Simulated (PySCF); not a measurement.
System: C₄H₅BF₂, SMILES FB(F)C1=CCC1.

Simulated rotational absorption lines between 26 and 40 GHz at 2 K: rigid rotor with the equilibrium constants and dipole of one optimised conformer (PBE0-D3(BJ)/def2-SVP, PySCF), commonest isotopes; no centrifugal distortion, hyperfine structure, internal rotation or nuclear-spin weights; lines within 1 MHz of each other are summed.

### What are the rotational constants, and what kind of rotor is it?

Rotational constants A, B, C = 5.751, 1.714, 1.343 GHz; Ray's κ = −0.83, an asymmetric top on the prolate side.

### Which dipole components drive the lines?

|μa|, |μb|, |μc| = 2.32, 0.19, 0.00 D; a-type lines carry 98 % of the intensity in this range.

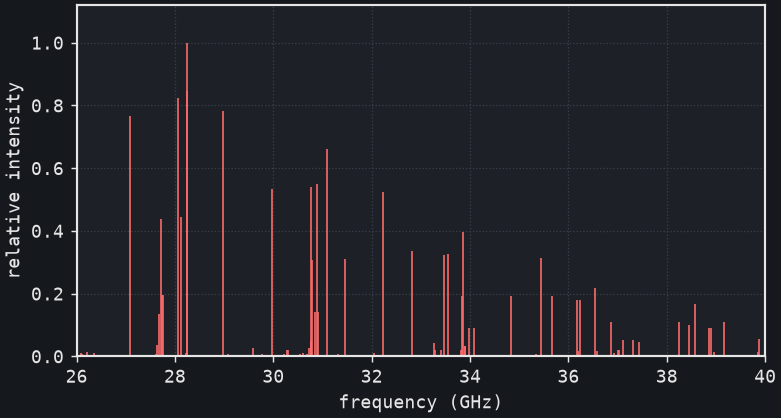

Known limits of this run: coarse grid, loose stop and no frequency check, small forces are noise and the end may be a saddle.

The PBE0-D3(BJ)/def2-SVP geometry optimisation behind this (12 atoms in its input) took 75 s of wall time on one thread of Arm Neoverse N1, with a peak memory of 0.51 GiB. The host was shared, so the time is rough.
